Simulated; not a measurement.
The system is Au/1 ML Cr on Au(111), hcp site, 2 substrate layers, relaxed.

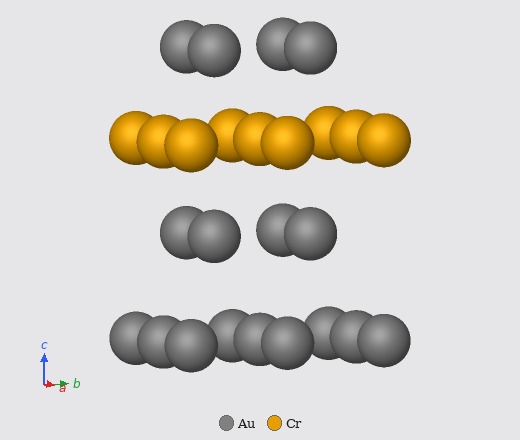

The structure (gold grey, chromium orange). 2×1×1 cells are drawn. Some periodic images of atoms are drawn too.

The cell holds 8 atoms: 6 Au and 2 Cr. Its edges and angles: a = 2.878 Å, b = 5.756 Å, c = 20.654 Å, α = 90.0°, β = 90.0°, γ = 120.0°. Relaxed from a cell built as: pseudomorphic film on a typed substrate lattice, hard-sphere layer spacings, unrelaxed, 14 A of vacuum. Vacuum lies along c.

```xyz
8
Lattice="2.8779 0.0000 0.0000 -2.8779 4.9847 0.0000 0.0000 0.0000 20.6542" Properties=species:S:1:pos:R:3
Au    0.0000    0.0000    7.0533
Au   -1.4390    2.4924    7.0533
Au    1.4390    0.8308    9.4266
Au    0.0000    3.3231    9.4266
Cr    0.0000    0.0000   11.4868
Cr   -1.4390    2.4924   11.4868
Au    1.4390    0.8308   13.5393
Au    0.0000    3.3231   13.5393
```

Level of theory: LDA; plane-wave spin-polarised DFT, collinear, PAW, self-consistent single point; PAW set soft_1. Settings: cutoff 420 eV, 18×9×1 k-mesh, Fermi-Dirac occupations, smearing width 0.15 eV, initial order antiferro q=(0,1/2,0) +-, supercell matrix ([1, 0, 0], [0, 2, 0], [0, 0, 1]), start orbitals atoms, PAW set soft 1, starting moments 0 0 0 0 2.5 -2.5 0 0 μB. Functional: LDA.

**Question.** What does the calculation give for the site moment?

Opposed moments of equal size cancel, so the cell has no net moment. Symmetry leaves 4 kinds of site among the 8 atoms, and equivalent atoms carry values of equal size. Of the site moment by atom, the largest in size is 2.86 μB, on Cr5.

Site moment by atom:

```
atom  site moment (μB)
 Au1              0.01
 Au2             -0.01
 Au3              0.02
 Au4             -0.02
 Cr5              2.86
 Cr6             -2.86
 Au7              0.02
 Au8             -0.02
```

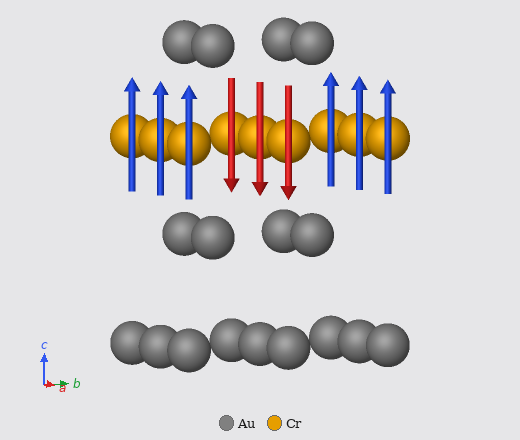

Site moment as arrows, the longest 2.86 μB. Up and down stand for the sign. Arrows give size and sign along the axis of quantisation, drawn up and down the page. The two directions have two colours. 2×1×1 cells are drawn.

[Logs and program files are shortened in this print: banners, set-up blocks, solver, clock and traceback lines can be left out without a mark of their own.]

Run time: 84 s on 4 threads of AMD EPYC 9R14 (Zen 4), shared host (SCF, LDA, spin-polarised, CrAu3, 8 atoms, k-mesh 18×9×1, cutoff 420 eV).

[Logs are printed without paths, hosts, clocks, repeated set-up lines and the standing remarks that a program may print on its own settings, such as how far it seeks lower states.]

[Hosts, paths, dates, database ids (printed as entryN), source tags and the programs' standing remarks are cut or masked in the printed files.]

[Where a cell is said to come from a database of computed structures, the database is the Materials Project.]
